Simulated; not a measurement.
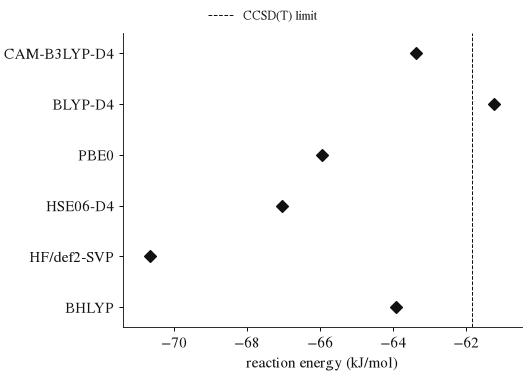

Electronic reaction energy of BSnSiH₆F (F[BH][SnH2][SiH3]) + CH₆Si (C[SiH3]) → CH₄BF (CBF) + SnSi₂H₈ ([SiH3][SnH2][SiH3]) (SMILES in brackets) at several levels (functionals in def2-TZVPP unless a basis is named), isolated molecules at PBE0-D4 triple-zeta geometries, minima by their frequencies, no zero-point or thermal terms. The line is frozen-core CCSD(T) at the basis limit (MP2 extrapolated from triple and quadruple zeta, plus CCSD(T) less MP2 in a smaller set). No dispersion term is added to PBE0 and BHLYP. The distance of HF/def2-SVP to the limit includes basis error. Core potentials past Kr.

**What range do the values span, the line included?**

From −70.6 kJ/mol (HF/def2-SVP) to −61.2 kJ/mol (BLYP-D4).

**What do zero-point energy and temperature add?**

Zero-point change −0.1 kJ/mol; at 298.15 K and 1 bar the CCSD(T) limit plus thermal terms gives an enthalpy of reaction of −61.3 and a free energy of −64.1 kJ/mol (harmonic PBE0-D4 modes, ideal gas).

Note: outer-core shells are correlated without core-valence functions, which makes the correlated values less sure; spin-orbit coupling is left out, and with Sn it can shift these values; one conformer of each flexible molecule.
